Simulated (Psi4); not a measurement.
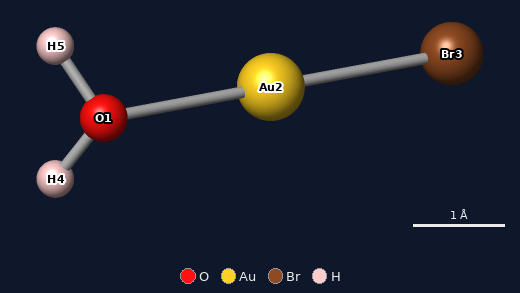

**Figure 1.** The structure as given in the input (ball-and-stick view, seen at a tilt; atoms are numbered from 1 in the order of the input). Sticks mark near contacts.

**Single-point calculation of AuH$_{2}$BrO**

The run: single-point calculation of AuH$_{2}$BrO, SMILES [OH2+][Au-][Br]. Method and program: MP2/def2-SVP, RHF, core potentials def2 (Psi4 1.11).

The geometry comes from this level: PBE0-D4/def2-TZVP.

Input (job.py)
```python
import psi4

psi4.set_memory('1600 MB')
psi4.set_num_threads(1)
psi4.core.set_output_file('psi4.out', False)

mol = psi4.geometry("""
0 1
O     -0.767500     0.823600    -0.430300
Au     0.756400    -0.410400     0.488500
Br     2.407300    -1.738200     1.485100
H     -1.652000     0.563200    -0.152200
H     -0.744200     0.761900    -1.391100
symmetry c1
""")

psi4.set_options({
    'basis': 'def2-SVP',
    'scf_type': 'df',
    'num_frozen_docc': 10,
    'diis': False,
    'scf_initial_accelerator': 'none',
    'maxiter': 80,
})

e = psi4.energy('mp2')
print('E =', round(e, 9))
```

Run as:
```bash
python job.py
```

Output
```
=> Loading Basis Set <=

    Name: DEF2-SVP
    Role: ORBITAL
    Keyword: BASIS

    !!!  WARNING: ECP capability is in beta. Please check occupations closely.  !!!

         ---------------------------------------------------------
                                   SCF
                              RHF Reference
                        1 Threads,   1525 MiB Core
         ---------------------------------------------------------

  ==> Geometry <==

    Molecular point group: c1
    Full point group: C1

    Geometry (in Angstrom), charge = 0, multiplicity = 1:

       Center              X                  Y                   Z               Mass
    ------------   -----------------  -----------------  -----------------  -----------------
         O           -1.870867051692     1.516030042808    -1.127764997135    15.994914619570
         AU          -0.346967051692     0.282030042808    -0.208964997135   196.966568790000
         BR           1.303932948308    -1.045769957192     0.787635002865    78.918337600000
         H           -2.755367051692     1.255630042808    -0.849664997135     1.007825032230
         H           -1.847567051692     1.454330042808    -2.088564997135     1.007825032230

  Running in c1 symmetry.

  Rotational constants: A =     10.63508  B =      0.03752  C =      0.03746 [cm^-1]
  Rotational constants: A = 318831.75361  B =   1124.95615  C =   1122.87626 [MHz]
  Nuclear repulsion =  244.462716654206758

  Charge       = 0
  Multiplicity = 1
  Electrons    = 64
  Nalpha       = 32
  Nbeta        = 32

  ==> Algorithm <==

  SCF Algorithm Type is DF.
  DIIS disabled.
  MOM disabled.
  Fractional occupation disabled.
  Guess Type is SAD.
  Energy threshold   = 1.00e-08
  Density threshold  = 1.00e-08
  Integral threshold = 1.00e-12

  ==> Primary Basis <==

  Basis Set: DEF2-SVP
    Blend: DEF2-SVP
    Number of shells: 36
    Number of basis functions: 88
    Number of Cartesian functions: 97
    Spherical Harmonics?: true
    Max angular momentum: 3

  Core potential: DEF2-SVP
    Number of shells: 4
    Number of ECP primitives: 14
    Number of ECP core electrons: 60
    Max angular momentum: 3

   => Loading Basis Set <=

    Name: (DEF2-SVP AUX)
    Role: JKFIT
    Keyword: DF_BASIS_SCF

  ==> Integral Setup <==

  DFHelper Memory: AOs need 0.038 GiB; user supplied 1.118 GiB.
  SCF_SUBTYPE=INCORE selected. In-core MEM_DF algorithm will be used.
  Using in-core AOs.

  ==> MemDFJK: Density-Fitted J/K Matrices <==

    J tasked:                   Yes
    K tasked:                   Yes
    wK tasked:                   No
    Memory [MiB]:              1144
    Algorithm:                 Core
    Schwarz Cutoff:           1E-12
    Mask sparsity (%):       9.2459
    Fitting Condition:        1E-10

   => Auxiliary Basis Set <=

  Basis Set: (DEF2-SVP AUX)
    Blend: DEF2-UNIVERSAL-JKFIT
    Number of shells: 148
    Number of basis functions: 626
    Number of Cartesian functions: 869
    Spherical Harmonics?: true
    Max angular momentum: 6

  Minimum eigenvalue in the overlap matrix is 9.3324801517E-03.
  Reciprocal condition number of the overlap matrix is 2.1018240228E-03.
    Using symmetric orthogonalization.

  ==> Pre-Iterations <==

  SCF Guess: Superposition of Atomic Densities via on-the-fly atomic UHF (no occupation information).

   -------------------------
    Irrep   Nso     Nmo
   -------------------------
     A         88      88
   -------------------------
    Total      88      88
   -------------------------

  ==> Iterations <==

                           Total Energy        Delta E     RMS |[F,P]|

   @DF-RHF iter SAD: -2780.42456244064488   -2.78042e+03   0.00000e+00
   @DF-RHF iter   1: -2782.56306684617130   -2.13850e+00   1.33754e-02
   @DF-RHF iter   2: -2782.81826146620870   -2.55195e-01   7.79850e-03
   @DF-RHF iter   3: -2782.88519705828321   -6.69356e-02   4.01716e-03
   @DF-RHF iter   4: -2782.90332461591288   -1.81276e-02   2.16820e-03
   @DF-RHF iter   5: -2782.90870783616083   -5.38322e-03   1.16789e-03
   @DF-RHF iter   6: -2782.91035550759761   -1.64767e-03   6.44834e-04
   @DF-RHF iter   7: -2782.91089672056250   -5.41213e-04   3.71895e-04
   @DF-RHF iter   8: -2782.91108511673747   -1.88396e-04   2.16760e-04
   @DF-RHF iter   9: -2782.91115466271458   -6.95460e-05   1.34260e-04
   @DF-RHF iter  10: -2782.91118171967355   -2.70570e-05   8.25329e-05
   @DF-RHF iter  11: -2782.91119266333499   -1.09437e-05   5.37196e-05
   @DF-RHF iter  12: -2782.91119724094187   -4.57761e-06   3.42396e-05
   @DF-RHF iter  13: -2782.91119919641460   -1.95547e-06   2.28424e-05
   @DF-RHF iter  14: -2782.91120004683398   -8.50419e-07   1.48634e-05
   @DF-RHF iter  15: -2782.91120042051898   -3.73685e-07   1.00119e-05
   @DF-RHF iter  16: -2782.91120058617844   -1.65659e-07   6.59030e-06
   @DF-RHF iter  17: -2782.91120065998894   -7.38105e-08   4.45206e-06
   @DF-RHF iter  18: -2782.91120069301905   -3.30301e-08   2.95057e-06
   @DF-RHF iter  19: -2782.91120070783336   -1.48143e-08   1.99386e-06
   @DF-RHF iter  20: -2782.91120071449768   -6.66432e-09   1.32714e-06
   @DF-RHF iter  21: -2782.91120071749901   -3.00133e-09   8.96328e-07
   @DF-RHF iter  22: -2782.91120071885007   -1.35105e-09   5.98359e-07
   @DF-RHF iter  23: -2782.91120071946034   -6.10271e-10   4.03830e-07
   @DF-RHF iter  24: -2782.91120071973546   -2.75122e-10   2.70143e-07
   @DF-RHF iter  25: -2782.91120071985961   -1.24146e-10   1.82197e-07
   @DF-RHF iter  26: -2782.91120071991099   -5.13865e-11   1.22066e-07
   @DF-RHF iter  27: -2782.91120071994328   -3.22871e-11   8.22821e-08
   @DF-RHF iter  28: -2782.91120071995192   -8.64020e-12   5.51882e-08
   @DF-RHF iter  29: -2782.91120071995692   -5.00222e-12   3.71856e-08
   @DF-RHF iter  30: -2782.91120071996011   -3.18323e-12   2.49621e-08
   @DF-RHF iter  31: -2782.91120071995920    9.09495e-13   1.68142e-08
   @DF-RHF iter  32: -2782.91120071996056   -1.36424e-12   1.12943e-08
   @DF-RHF iter  33: -2782.91120071996056    0.00000e+00   7.60595e-09
  Energy and wave function converged.

  ==> Post-Iterations <==

    Orbital Energies [Eh]
    ---------------------

    Doubly Occupied:

       1A   -489.903238     2A    -65.071276     3A    -58.443009
       4A    -58.442112     5A    -58.442102     6A    -20.671714
       7A     -9.762066     8A     -7.376770     9A     -7.371015
      10A     -7.370965    11A     -4.721787    12A     -3.118571
      13A     -3.116203    14A     -3.116148    15A     -3.110222
      16A     -3.110221    17A     -2.766971    18A     -2.753084
      19A     -2.752542    20A     -1.437379    21A     -0.931273
      22A     -0.824298    23A     -0.715256    24A     -0.638703
      25A     -0.501507    26A     -0.496272    27A     -0.475453
      28A     -0.472563    29A     -0.472559    30A     -0.369127
      31A     -0.345688    32A     -0.344977

    Virtual:

      33A      0.061992    34A      0.100349    35A      0.107901
      36A      0.155741    37A      0.203579    38A      0.234023
      39A      0.272994    40A      0.594622    41A      0.603929
      42A      0.608407    43A      0.616017    44A      0.686365
      45A      0.724954    46A      0.737940    47A      0.781692
      48A      0.819858    49A      0.820014    50A      0.835321
      51A      0.847007    52A      0.884361    53A      0.941932
      54A      0.944514    55A      1.068700    56A      1.085244
      57A      1.090721    58A      1.205760    59A      1.228860
      60A      1.252589    61A      1.515741    62A      1.545111
      63A      1.586212    64A      1.685580    65A      1.806458
      66A      1.825819    67A      1.825993    68A      1.838911
      69A      1.839138    70A      1.840790    71A      1.936156
      72A      2.034464    73A      2.250243    74A      2.466097
      75A      2.507245    76A      2.666808    77A      3.257437
      78A      3.272197    79A      3.442959    80A      3.822419
      81A      3.972256    82A      3.972283    83A      4.044831
      84A      4.050456    85A      4.149594    86A      4.289449
      87A     43.335773    88A    202.826406

    Final Occupation by Irrep:
              A
    DOCC [    32 ]
    NA   [    32 ]
    NB   [    32 ]

  @DF-RHF Final Energy: -2782.91120071996056

   => Energetics <=

    Nuclear Repulsion Energy =            244.4627166542067584
    One-Electron Energy =               -4415.8576887470935617
    Two-Electron Energy =                1388.4837713729261850
    Total Energy =                      -2782.9112007199605614

Computation Completed

Properties will be evaluated at   0.000000,   0.000000,   0.000000 [a0]

Properties computed using the SCF density matrix

 Multipole Moments:

 ------------------------------------------------------------------------------------
     Multipole            Electronic (a.u.)      Nuclear  (a.u.)        Total (a.u.)
 ------------------------------------------------------------------------------------

 L = 1.  Multiply by 2.5417464519 to convert [e a0] to [Debye]
 Dipole X            :        -39.3983448           36.8031886           -2.5951562
 Dipole Y            :         32.3767748          -31.0012921            1.3754827
 Dipole Z            :        -23.6708009           21.9898740           -1.6809269
 Magnitude           :                                                    3.3841253

 ------------------------------------------------------------------------------------

	total time  =          2 seconds =       0.03 minutes

  //>>>>>>>>>>>>>>>>>>>>>>>>>>>>>>>>>>>//
  //               DFMP2               //
  //<<<<<<<<<<<<<<<<<<<<<<<<<<<<<<<<<<<//

   => Loading Basis Set <=

    Name: (DEF2-SVP AUX)
    Role: RIFIT
    Keyword: DF_BASIS_MP2

	 --------------------------------------------------------
	                          DF-MP2
	      2nd-Order Density-Fitted Moller-Plesset Theory
	              RMP2 Wavefunction,   1 Threads

	 --------------------------------------------------------

   => Auxiliary Basis Set <=

  Basis Set: (DEF2-SVP AUX)
    Blend: DEF2-SVP-RI
    Number of shells: 93
    Number of basis functions: 343
    Number of Cartesian functions: 439
    Spherical Harmonics?: true
    Max angular momentum: 5

	 --------------------------------------------------------
	                 NBF =    88, NAUX =   343
	 --------------------------------------------------------
	   CLASS    FOCC     OCC    AOCC    AVIR     VIR    FVIR
	   PAIRS      10      32      22      56      56       0
	 --------------------------------------------------------

	-----------------------------------------------------------
	 ==================> DF-MP2 Energies <====================
	-----------------------------------------------------------
	 Reference Energy          =   -2782.9112007199605614 [Eh]
	 Singles Energy            =      -0.0000000000000000 [Eh]
	 Same-Spin Energy          =      -0.2564942152306743 [Eh]
	 Opposite-Spin Energy      =      -0.5367683676627415 [Eh]
	 Correlation Energy        =      -0.7932625828934159 [Eh]
	 Total Energy              =   -2783.7044633028540375 [Eh]
	-----------------------------------------------------------
	 ================> DF-SCS-MP2 Energies <==================
	-----------------------------------------------------------
	 SCS Same-Spin Scale       =       0.3333333333333333 [-]
	 SCS Opposite-Spin Scale   =       1.2000000000000000 [-]
	 SCS Same-Spin Energy      =      -0.0854980717435581 [Eh]
	 SCS Opposite-Spin Energy  =      -0.6441220411952898 [Eh]
	 SCS Correlation Energy    =      -0.7296201129388480 [Eh]
	 SCS Total Energy          =   -2783.6408208328994078 [Eh]
	-----------------------------------------------------------

	total time  =          0 seconds =       0.00 minutes
```

Standard output
```
E = -2783.704463303
```

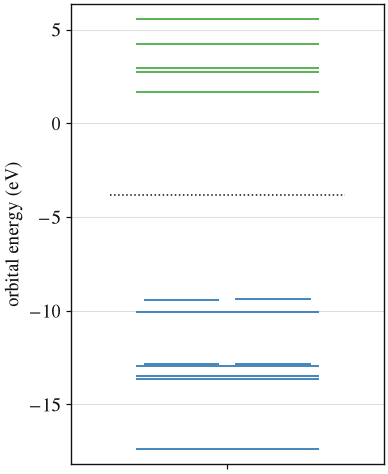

**Figure 2.** Orbital energies near the frontier (SCF reference); the dotted line parts filled from empty levels, and levels within 0.02 eV of each other stand side by side. Highest filled −9.39 eV, lowest empty 1.69 eV, 11.08 eV apart.

Results in brief

| quantity | value |
| --- | --- |
| outcome | converged |
| total energy | −2783.704463 hartree |
| SCF energy | −2782.911201 hartree |
| MP2 energy | −2783.704463 hartree |
| correlation energy | −0.793263 hartree |
| basis functions | 88 |
| HOMO of the SCF reference | −9.39 eV |
| LUMO of the SCF reference | 1.69 eV |
| hardware | 1 thread of Intel Xeon @ 2.90GHz (Ice Lake), 16 GiB of memory available, shared host |
| wall time | 2.7 s |
| peak memory | 0.24 GiB |
